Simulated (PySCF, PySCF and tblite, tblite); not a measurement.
# C₄H₉NOSi: conformers and averaged spectra

Which conformers does C₄H₉NOSi (`CCC(=O)/C=N/[SiH3]`) populate, and what do their averaged NMR parameters look like?

Computed with tblite 0.8.0 (tight binding) and PySCF 2.14.0 (DFT, with response routines of our own); each step states its level. Atoms count from 0 throughout.

## 1. The molecule as given

16 atoms, charge 0, multiplicity 1; geometry from: MMFF94s geometry.

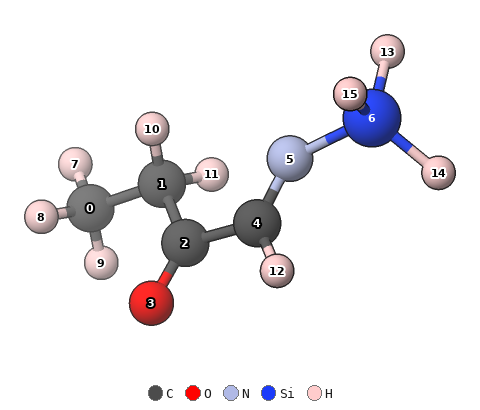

The starting geometry (carbon dark grey, oxygen red, nitrogen light blue, silicon blue, hydrogen pink), atoms numbered.

## 2. GFN2-xTB relaxation, conformer 1

Job settings and geometry (Å):

```
{"job": {"xc": "GFN2-xTB", "basis": "xTB", "kind": "relax"}, "charge": 0, "multiplicity": 1}
C     -2.845300    -0.126100     0.100900
C     -1.343800     0.059000    -0.060600
C     -0.563300    -0.526200     1.083600
O     -1.055600    -1.073900     2.041100
C      0.932000    -0.412700     0.962400
N      1.457800     0.234300     0.024200
Si     3.106800     0.551700    -0.409100
H     -3.376100     0.305700    -0.743300
H     -3.187900     0.352800     1.014700
H     -3.088600    -1.183700     0.165400
H     -1.078500     1.116600    -0.129300
H     -0.985000    -0.410000    -0.979700
H      1.481300    -0.959200     1.751500
H      2.969200     1.034500    -1.800200
H      3.969900    -0.653500    -0.320200
H      3.607500     1.595400     0.516800
```

Launch:

```bash
$ OMP_NUM_THREADS=1 python ens_run.py task.json out
```

One launch serves the whole session.

Log:

```text
step      E/eV     max force
  0    -594.53402    0.369
  1    -594.54058    0.271
  2    -594.54627    0.344
  3    -594.54752    0.106
  4    -594.54778    0.041
  5    -594.54797    0.065
  6    -594.54816    0.082
  7    -594.54841    0.052
  8    -594.54864    0.046
  9    -594.54884    0.065
 10    -594.54924    0.119
 11    -594.54984    0.146
 12    -594.55076    0.137
 13    -594.55208    0.131
 14    -594.55407    0.164
 15    -594.55707    0.292
 16    -594.56141    0.396
 17    -594.56711    0.318
 18    -594.57219    0.241
 19    -594.57195    0.528
 20    -594.57724    0.138
 21    -594.57850    0.108
 22    -594.58031    0.086
 23    -594.58143    0.076
 24    -594.58249    0.062
 25    -594.58320    0.063
 26    -594.58384    0.057
 27    -594.58434    0.047
 28    -594.58468    0.041
 29    -594.58494    0.035
 30    -594.58522    0.043
 31    -594.58557    0.049
 32    -594.58594    0.043
 33    -594.58625    0.045
 34    -594.58654    0.053
 35    -594.58696    0.056
 36    -594.58766    0.079
 37    -594.58870    0.091
 38    -594.58970    0.068
 39    -594.59038    0.053
 40    -594.59081    0.058
 41    -594.59137    0.061
 42    -594.59233    0.073
 43    -594.59369    0.093
 44    -594.59498    0.094
 45    -594.59585    0.085
 46    -594.59647    0.074
 47    -594.59712    0.059
 48    -594.59770    0.055
 49    -594.59806    0.039
 50    -594.59836    0.048
 51    -594.59866    0.048
 52    -594.59904    0.058
 53    -594.59952    0.073
 54    -594.60006    0.065
 55    -594.60053    0.042
 56    -594.60089    0.045
 57    -594.60124    0.050
 58    -594.60169    0.073
 59    -594.60227    0.074
 60    -594.60293    0.056
 61    -594.60349    0.056
 62    -594.60386    0.071
 63    -594.60427    0.058
 64    -594.60462    0.035
 65    -594.60496    0.042
 66    -594.60514    0.048
 67    -594.60547    0.063
 68    -594.60581    0.064
 69    -594.60617    0.055
 70    -594.60646    0.041
 71    -594.60663    0.033
 72    -594.60677    0.030
 73    -594.60693    0.030
 74    -594.60708    0.029
 75    -594.60722    0.030
 76    -594.60733    0.025
 77    -594.60742    0.022
 78    -594.60749    0.021
 79    -594.60754    0.020
 80    -594.60758    0.016
 81    -594.60762    0.017
 82    -594.60764    0.013
 83    -594.60766    0.012
 84    -594.60767    0.007
 85    -594.60768    0.007
 86    -594.60768    0.007
 87    -594.60769    0.006
 88    -594.60770    0.005
 89    -594.60770    0.006
 90    -594.60771    0.008
 91    -594.60771    0.006
 92    -594.60772    0.007
 93    -594.60773    0.007
 94    -594.60774    0.009
 95    -594.60775    0.010
 96    -594.60776    0.008
 97    -594.60777    0.008
 98    -594.60778    0.008
 99    -594.60779    0.009
100    -594.60780    0.007
101    -594.60780    0.005
102    -594.60781    0.006
103    -594.60781    0.007
104    -594.60782    0.008
105    -594.60783    0.007
106    -594.60783    0.006
107    -594.60784    0.007
108    -594.60784    0.007
109    -594.60785    0.006
110    -594.60785    0.005
111    -594.60785    0.005
112    -594.60786    0.008
113    -594.60786    0.009
114    -594.60787    0.008
115    -594.60788    0.009
116    -594.60789    0.008
117    -594.60789    0.006
118    -594.60790    0.006
119    -594.60790    0.005
120    -594.60790    0.003
```

The energy fell by 0.074 eV, and the atoms moved 0.41 Å (root mean square).

GFN2-xTB relaxation, conformer 2:

Job settings and geometry (Å):

```
{"job": {"xc": "GFN2-xTB", "basis": "xTB", "kind": "relax"}, "charge": 0, "multiplicity": 1}
C     -2.037900     0.789100    -0.701200
C     -1.675100     0.128700     0.597900
C     -0.805400    -1.096600     0.374400
O     -1.238900    -2.235800     0.366200
C      0.652500    -0.895600     0.085700
N      1.182000     0.278300     0.145000
Si     2.888400     0.341700    -0.218000
H     -2.702400     1.648300    -0.512100
H     -2.560400     0.087700    -1.361500
H     -1.166700     1.156000    -1.228000
H     -2.578700    -0.200300     1.132400
H     -1.155300     0.815500     1.277700
H      1.177200    -1.828800    -0.173700
H      3.360800     1.737300    -0.107600
H      3.069800    -0.176500    -1.585100
H      3.582600    -0.540100     0.763400
```

Log:

```text
step      E/eV     max force
  0    -594.28417    2.159
  1    -594.34284    1.932
  2    -594.37710    0.420
  3    -594.38822    0.336
  4    -594.39904    0.209
  5    -594.40299    0.230
  6    -594.41097    0.247
  7    -594.41705    0.358
  8    -594.42354    0.369
  9    -594.42939    0.193
 10    -594.43605    0.303
 11    -594.44355    0.350
 12    -594.45431    0.289
 13    -594.46433    0.204
 14    -594.47088    0.157
 15    -594.47446    0.156
 16    -594.47789    0.200
 17    -594.48118    0.175
 18    -594.48374    0.118
 19    -594.48605    0.136
 20    -594.48880    0.138
 21    -594.49217    0.156
 22    -594.49532    0.127
 23    -594.49742    0.099
 24    -594.49890    0.093
 25    -594.50057    0.103
 26    -594.50279    0.118
 27    -594.50531    0.130
 28    -594.50758    0.140
 29    -594.50945    0.124
 30    -594.51116    0.120
 31    -594.51289    0.110
 32    -594.51453    0.101
 33    -594.51592    0.096
 34    -594.51698    0.074
 35    -594.51776    0.069
 36    -594.51841    0.070
 37    -594.51900    0.054
 38    -594.51948    0.045
 39    -594.51982    0.050
 40    -594.52008    0.042
 41    -594.52035    0.041
 42    -594.52076    0.051
 43    -594.52122    0.055
 44    -594.52165    0.046
 45    -594.52204    0.054
 46    -594.52249    0.060
 47    -594.52306    0.066
 48    -594.52371    0.063
 49    -594.52431    0.057
 50    -594.52480    0.060
 51    -594.52534    0.053
 52    -594.52613    0.077
 53    -594.52718    0.094
 54    -594.52819    0.078
 55    -594.52896    0.067
 56    -594.52957    0.064
 57    -594.53021    0.055
 58    -594.53092    0.055
 59    -594.53155    0.055
 60    -594.53204    0.048
 61    -594.53242    0.100
 62    -594.53309    0.068
 63    -594.53414    0.054
 64    -594.53535    0.077
 65    -594.53642    0.083
 66    -594.53803    0.087
 67    -594.53994    0.085
 68    -594.54226    0.115
 69    -594.54453    0.116
 70    -594.54598    0.223
 71    -594.54684    0.106
 72    -594.54834    0.084
 73    -594.54937    0.066
 74    -594.55052    0.082
 75    -594.55161    0.071
 76    -594.55246    0.074
 77    -594.55321    0.077
 78    -594.55397    0.073
 79    -594.55500    0.073
 80    -594.55577    0.082
 81    -594.55638    0.062
 82    -594.55708    0.066
 83    -594.55827    0.120
 84    -594.56004    0.141
 85    -594.56240    0.135
 86    -594.56489    0.124
 87    -594.56672    0.098
 88    -594.56795    0.101
 89    -594.56921    0.104
 90    -594.57042    0.123
 91    -594.57169    0.071
 92    -594.57252    0.072
 93    -594.57280    0.059
 94    -594.57324    0.048
 95    -594.57358    0.044
 96    -594.57387    0.038
 97    -594.57387    0.038
 98    -594.57397    0.036
 99    -594.57417    0.039
100    -594.57432    0.047
101    -594.57459    0.054
102    -594.57480    0.053
103    -594.57502    0.045
104    -594.57524    0.046
105    -594.57549    0.035
106    -594.57570    0.040
107    -594.57596    0.039
108    -594.57627    0.050
109    -594.57662    0.052
110    -594.57702    0.064
111    -594.57754    0.062
112    -594.57815    0.058
113    -594.57875    0.063
114    -594.57927    0.058
115    -594.57979    0.062
116    -594.58047    0.082
117    -594.58123    0.099
118    -594.58182    0.069
119    -594.58216    0.033
120    -594.58238    0.043
121    -594.58264    0.052
122    -594.58298    0.051
123    -594.58330    0.042
124    -594.58353    0.041
125    -594.58372    0.034
126    -594.58391    0.042
127    -594.58415    0.044
128    -594.58447    0.053
129    -594.58494    0.059
130    -594.58559    0.066
131    -594.58627    0.069
132    -594.58688    0.047
133    -594.58743    0.054
134    -594.58788    0.068
135    -594.58840    0.072
136    -594.58894    0.062
137    -594.58943    0.051
138    -594.58980    0.048
139    -594.59036    0.065
140    -594.59092    0.070
141    -594.59137    0.073
142    -594.59163    0.061
143    -594.59188    0.045
144    -594.59215    0.030
145    -594.59245    0.028
146    -594.59269    0.030
147    -594.59284    0.027
148    -594.59299    0.027
149    -594.59317    0.028
150    -594.59334    0.028
151    -594.59347    0.026
152    -594.59357    0.022
153    -594.59368    0.026
154    -594.59383    0.031
155    -594.59399    0.026
156    -594.59410    0.027
157    -594.59417    0.015
158    -594.59422    0.014
159    -594.59427    0.012
160    -594.59430    0.013
161    -594.59433    0.014
162    -594.59437    0.015
163    -594.59442    0.019
164    -594.59447    0.020
165    -594.59453    0.021
166    -594.59459    0.022
167    -594.59466    0.021
168    -594.59472    0.016
169    -594.59476    0.015
170    -594.59479    0.013
171    -594.59482    0.013
172    -594.59485    0.019
173    -594.59488    0.021
174    -594.59491    0.018
175    -594.59494    0.019
176    -594.59499    0.020
177    -594.59505    0.031
178    -594.59512    0.031
179    -594.59517    0.021
180    -594.59521    0.017
181    -594.59524    0.012
182    -594.59526    0.014
183    -594.59529    0.012
184    -594.59531    0.010
185    -594.59533    0.009
186    -594.59534    0.011
187    -594.59536    0.011
188    -594.59537    0.009
189    -594.59538    0.009
190    -594.59540    0.011
191    -594.59542    0.014
192    -594.59545    0.015
193    -594.59549    0.021
194    -594.59554    0.031
195    -594.59560    0.037
196    -594.59567    0.036
197    -594.59573    0.021
198    -594.59578    0.015
199    -594.59581    0.014
200    -594.59583    0.021
201    -594.59586    0.019
202    -594.59590    0.010
203    -594.59591    0.007
204    -594.59592    0.011
205    -594.59593    0.013
206    -594.59594    0.011
207    -594.59595    0.008
208    -594.59597    0.009
209    -594.59598    0.013
210    -594.59600    0.017
211    -594.59602    0.015
212    -594.59604    0.012
213    -594.59606    0.010
214    -594.59609    0.013
215    -594.59613    0.017
216    -594.59617    0.017
217    -594.59621    0.018
218    -594.59624    0.015
219    -594.59627    0.019
220    -594.59630    0.018
221    -594.59634    0.015
222    -594.59636    0.009
223    -594.59637    0.012
224    -594.59638    0.013
225    -594.59639    0.010
226    -594.59641    0.009
227    -594.59642    0.008
228    -594.59643    0.008
229    -594.59644    0.006
230    -594.59644    0.007
231    -594.59645    0.012
232    -594.59646    0.010
233    -594.59647    0.010
234    -594.59649    0.009
235    -594.59650    0.007
236    -594.59651    0.005
237    -594.59651    0.006
238    -594.59652    0.007
239    -594.59652    0.007
240    -594.59653    0.005
241    -594.59653    0.006
242    -594.59654    0.005
243    -594.59654    0.004
244    -594.59654    0.003
```

Relaxing gained 0.312 eV and moved the atoms by 0.60 Å on average (rms).

## 3. Shieldings, conformer 1: B97-2/pcSseg-1 in benzene

Job settings and geometry (Å):

```
{"job": {"xc": "B97-2", "basis": "pcSseg-1", "solvent": "benzene", "kind": "nmr", "pop": true}, "charge": 0, "multiplicity": 1}
C     -2.829920     0.028693     0.191745
C     -1.330990     0.045775    -0.068708
C     -0.555126    -0.730544     0.959330
O     -1.050837    -1.404575     1.830362
C      0.938643    -0.622078     0.839938
N      1.473827     0.197834     0.061344
Si     3.093613     0.628306    -0.334246
H     -3.358941     0.565807    -0.591108
H     -3.051558     0.494638     1.148679
H     -3.193992    -0.995186     0.224440
H     -0.935835     1.063393    -0.084864
H     -1.100631    -0.392371    -1.043734
H      1.487224    -1.303996     1.501744
H      3.124353     0.381917    -1.773216
H      4.167347    -0.100143     0.347660
H      3.123283     2.047103     0.008839
```

Log:

```text
coarse grid: 13696 points
cycle   1  E = -576.9797353251  dE =  7.890e-01  |g| = 8.354e-01  |ddm| = 3.621e+00
cycle   2  E = -576.5777925191  dE =  4.019e-01  |g| = 1.654e+00  |ddm| = 2.156e+00
cycle   3  E = -577.1154887608  dE = -5.377e-01  |g| = 1.579e-01  |ddm| = 1.608e+00
cycle   4  E = -577.1204389967  dE = -4.950e-03  |g| = 7.514e-02  |ddm| = 2.069e-01
cycle   5  E = -577.1213966971  dE = -9.577e-04  |g| = 3.462e-02  |ddm| = 8.076e-02
cycle   6  E = -577.1216622768  dE = -2.656e-04  |g| = 5.657e-03  |ddm| = 3.147e-02
cycle   7  E = -577.1216689744  dE = -6.698e-06  |g| = 1.177e-03  |ddm| = 5.326e-03
final grid: 127312 points
cycle   8  E = -577.1640015650  dE = -5.340e-05  |g| = 6.381e-03  |ddm| = 2.737e-02
cycle   9  E = -577.1639861485  dE =  1.542e-05  |g| = 1.102e-02  |ddm| = 1.379e-02
cycle  10  E = -577.1640079632  dE = -2.181e-05  |g| = 1.540e-03  |ddm| = 9.196e-03
cycle  11  E = -577.1640084069  dE = -4.437e-07  |g| = 3.846e-04  |ddm| = 1.485e-03
cycle  12  E = -577.1640084407  dE = -3.377e-08  |g| = 9.154e-05  |ddm| = 4.216e-04
cycle  13  E = -577.1640084417  dE = -1.050e-09  |g| = 6.147e-05  |ddm| = 1.271e-04
cycle  14  E = -577.1640084425  dE = -8.392e-10  |g| = 9.211e-06  |ddm| = 5.388e-05
converged SCF energy = -577.1640084425

GIAO shielding tensors (ppm)
atom      isotropic    diamagn.    paramagn.     s11        s22        s33       span
  0 C      177.017     244.234     -67.217    173.362    174.593    183.096      9.734
  1 C      152.514     252.023     -99.509    130.887    156.358    170.296     39.409
  2 C      -18.894     254.733    -273.627   -116.363    -32.281     91.961    208.324
  3 O     -300.990     399.575    -700.565   -868.843   -414.003    379.877   1248.720
  4 C       13.595     251.420    -237.826    -78.448     21.941     97.291    175.739
  5 N     -133.649     332.600    -466.249   -541.409   -139.430    279.892    821.301
  6 Si     410.827     880.528    -469.701    364.746    404.426    463.308     98.562
  7 H       30.761      27.838       2.923     26.000     28.859     37.424     11.424
  8 H       30.829      28.774       2.054     27.142     28.221     37.124      9.982
  9 H       30.473      28.707       1.766     26.477     28.327     36.615     10.139
 10 H       28.341      33.115      -4.775     22.650     28.330     34.041     11.391
 11 H       29.337      32.730      -3.393     24.751     29.561     33.698      8.948
 12 H       23.472      30.449      -6.977     21.987     22.335     26.094      4.107
 13 H       26.721      29.623      -2.902     23.883     25.932     30.349      6.466
 14 H       26.882      28.450      -1.567     24.058     25.111     31.478      7.420
 15 H       26.709      29.361      -2.652     23.978     25.853     30.295      6.317
```

Run time: 69 s. Hardware: 1 thread of Intel Xeon at 2.50GHz, shared host; peak memory 0.89 GiB.

In short: HOMO -6.73 eV, LUMO -2.27 eV; dipole 2.46 D.

## 4. Single-point energy, conformer 1: PBE0/def2-SVP in benzene

Changed since step 3:

```diff
@@ -1,2 +1,2 @@
-{"job": {"xc": "B97-2", "basis": "pcSseg-1", "solvent": "benzene", "kind": "nmr", "pop": true}, "charge": 0, "multiplicity": 1}
+{"job": {"xc": "PBE0", "basis": "def2-SVP", "solvent": "benzene", "kind": "sp"}, "charge": 0, "multiplicity": 1}
 C     -2.829920     0.028693     0.191745
```

Log:

```text
coarse grid: 13696 points
cycle   1  E = -576.3192522271  dE =  7.759e-01  |g| = 7.979e-01  |ddm| = 4.142e+00
cycle   2  E = -575.9693184576  dE =  3.499e-01  |g| = 1.552e+00  |ddm| = 2.596e+00
cycle   3  E = -576.4491803538  dE = -4.799e-01  |g| = 1.334e-01  |ddm| = 1.904e+00
cycle   4  E = -576.4527933333  dE = -3.613e-03  |g| = 6.627e-02  |ddm| = 2.017e-01
cycle   5  E = -576.4535888884  dE = -7.956e-04  |g| = 2.952e-02  |ddm| = 8.506e-02
cycle   6  E = -576.4537877743  dE = -1.989e-04  |g| = 4.657e-03  |ddm| = 3.165e-02
cycle   7  E = -576.4537922455  dE = -4.471e-06  |g| = 1.150e-03  |ddm| = 5.481e-03
final grid: 127312 points
cycle   8  E = -576.5331194579  dE = -8.407e-06  |g| = 1.165e-02  |ddm| = 2.755e-02
cycle   9  E = -576.5330492217  dE =  7.024e-05  |g| = 2.206e-02  |ddm| = 3.219e-02
cycle  10  E = -576.5331479581  dE = -9.874e-05  |g| = 1.990e-03  |ddm| = 2.238e-02
cycle  11  E = -576.5331488789  dE = -9.208e-07  |g| = 1.084e-04  |ddm| = 1.874e-03
cycle  12  E = -576.5331488808  dE = -1.916e-09  |g| = 7.064e-05  |ddm| = 2.341e-04
cycle  13  E = -576.5331488817  dE = -9.619e-10  |g| = 3.385e-05  |ddm| = 1.019e-04
cycle  14  E = -576.5331488820  dE = -2.454e-10  |g| = 7.196e-06  |ddm| = 3.756e-05
converged SCF energy = -576.5331488820
```

Wall time 29 s (1 thread of Intel Xeon at 2.50GHz, shared host); peak memory 0.62 GiB.

In short: HOMO -6.87 eV, LUMO -2.11 eV; dipole 2.29 D.

## 5. Shieldings, conformer 2: B97-2/pcSseg-1 in benzene

Job settings and geometry (Å):

```
{"job": {"xc": "B97-2", "basis": "pcSseg-1", "solvent": "benzene", "kind": "nmr", "pop": false}, "charge": 0, "multiplicity": 1}
C     -1.865285     0.917171    -0.528034
C     -1.563743     0.040955     0.691233
C     -0.921069    -1.243833     0.244757
O     -1.493897    -2.306140     0.188529
C      0.518414    -1.136802    -0.167163
N      1.187421    -0.104153     0.059358
Si     2.810203     0.391130    -0.233452
H     -2.363731     1.829651    -0.211272
H     -2.515028     0.390633    -1.223674
H     -0.942948     1.182278    -1.038264
H     -2.487678    -0.188607     1.223291
H     -0.871214     0.568092     1.347630
H      0.910150    -2.040391    -0.650856
H      2.611736     1.584925    -1.051821
H      3.692174    -0.565410    -0.908323
H      3.286896     0.689444     1.113587
```

Log:

```text
coarse grid: 13696 points
cycle   1  E = -576.9798322553  dE =  7.824e-01  |g| = 8.293e-01  |ddm| = 3.588e+00
cycle   2  E = -576.5930218547  dE =  3.868e-01  |g| = 1.632e+00  |ddm| = 2.167e+00
cycle   3  E = -577.1123154678  dE = -5.193e-01  |g| = 1.628e-01  |ddm| = 1.619e+00
cycle   4  E = -577.1176833154  dE = -5.368e-03  |g| = 7.479e-02  |ddm| = 2.025e-01
cycle   5  E = -577.1186501168  dE = -9.668e-04  |g| = 3.425e-02  |ddm| = 7.852e-02
cycle   6  E = -577.1189100387  dE = -2.599e-04  |g| = 5.860e-03  |ddm| = 3.024e-02
cycle   7  E = -577.1189169502  dE = -6.912e-06  |g| = 1.373e-03  |ddm| = 4.911e-03
final grid: 127312 points
cycle   8  E = -577.1616032810  dE = -5.433e-05  |g| = 6.524e-03  |ddm| = 2.571e-02
cycle   9  E = -577.1615865100  dE =  1.677e-05  |g| = 1.138e-02  |ddm| = 1.391e-02
cycle  10  E = -577.1616100560  dE = -2.355e-05  |g| = 1.601e-03  |ddm| = 9.656e-03
cycle  11  E = -577.1616105404  dE = -4.844e-07  |g| = 3.827e-04  |ddm| = 1.492e-03
cycle  12  E = -577.1616105739  dE = -3.355e-08  |g| = 8.465e-05  |ddm| = 3.781e-04
cycle  13  E = -577.1616105747  dE = -7.940e-10  |g| = 6.032e-05  |ddm| = 1.077e-04
cycle  14  E = -577.1616105755  dE = -8.081e-10  |g| = 9.493e-06  |ddm| = 5.177e-05
converged SCF energy = -577.1616105755

GIAO shielding tensors (ppm)
atom      isotropic    diamagn.    paramagn.     s11        s22        s33       span
  0 C      171.114     247.852     -76.738    161.748    166.704    184.889     23.141
  1 C      151.701     251.553     -99.853    130.956    151.683    172.463     41.507
  2 C      -20.191     252.532    -272.723   -119.162    -32.563     91.151    210.312
  3 O     -307.896     398.806    -706.702   -854.003   -415.727    346.043   1200.047
  4 C       14.705     252.920    -238.215    -79.055     24.247     98.924    177.979
  5 N     -140.002     332.088    -472.089   -556.852   -138.713    275.561    832.413
  6 Si     411.035     880.525    -469.490    365.697    404.294    463.113     97.416
  7 H       30.394      28.875       1.518     26.895     27.308     36.979     10.084
  8 H       30.826      29.637       1.189     26.740     28.981     36.757     10.017
  9 H       30.410      31.991      -1.580     25.669     30.299     35.263      9.594
 10 H       29.818      29.930      -0.113     26.330     28.232     34.890      8.560
 11 H       28.102      32.192      -4.090     24.346     27.961     32.000      7.654
 12 H       23.587      30.754      -7.167     22.128     22.429     26.205      4.078
 13 H       26.684      29.677      -2.993     23.834     26.171     30.048      6.214
 14 H       26.864      28.647      -1.783     24.068     25.021     31.504      7.436
 15 H       26.687      29.183      -2.497     23.911     25.756     30.394      6.483
```

Wall time 62 s (1 thread of Intel Xeon at 2.50GHz, shared host); peak memory 0.88 GiB.

Key values: HOMO -6.71 eV, LUMO -2.31 eV; dipole 2.63 D.

(Part 1 of 2 ends here.)
